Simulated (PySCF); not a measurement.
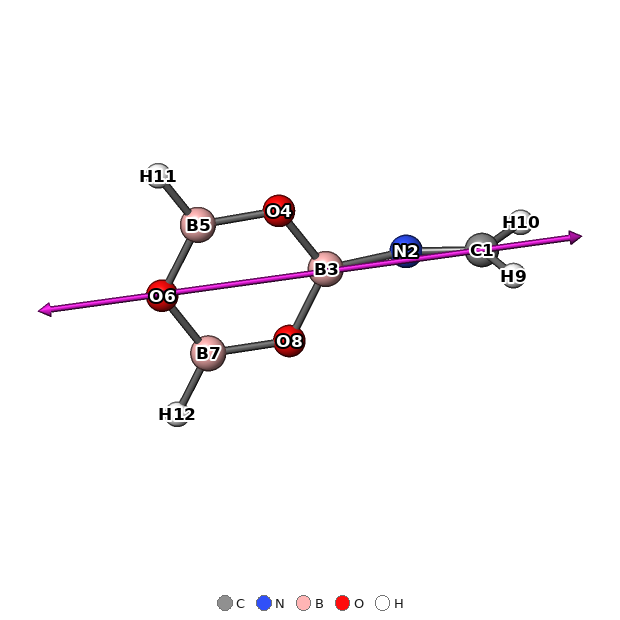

The double arrow shows the direction of the transition dipole to excited singlet state 5 (its length means nothing). Computed geometry: GFN2-xTB optimisation. No frequency run is at hand to confirm it as a minimum. Method: TDDFT B3LYP/def2-SVPD, vertical, gas phase, core orbitals frozen in the response (PySCF 2.14.0).

How is the transition polarised?

Nearly parallel to the B7–O8 bond.

Where does the transition lie, and how strong is it?

7.11 eV (174 nm), oscillator strength 0.23, mainly HOMO → LUMO+3 (weight 0.94); transition dipole 2.91 D.

The geometry is semi-empirical. Around B such bond lengths and angles can be off by a tenth of an ångström or more and by several degrees, and values that hang on the shape move with them.

The TDDFT B3LYP/def2-SVPD run behind this (12 atoms in its input) took 40 s (wall time) on one thread of Arm Neoverse V1, with a peak memory of 0.79 GiB. The host was shared, so the time is rough.
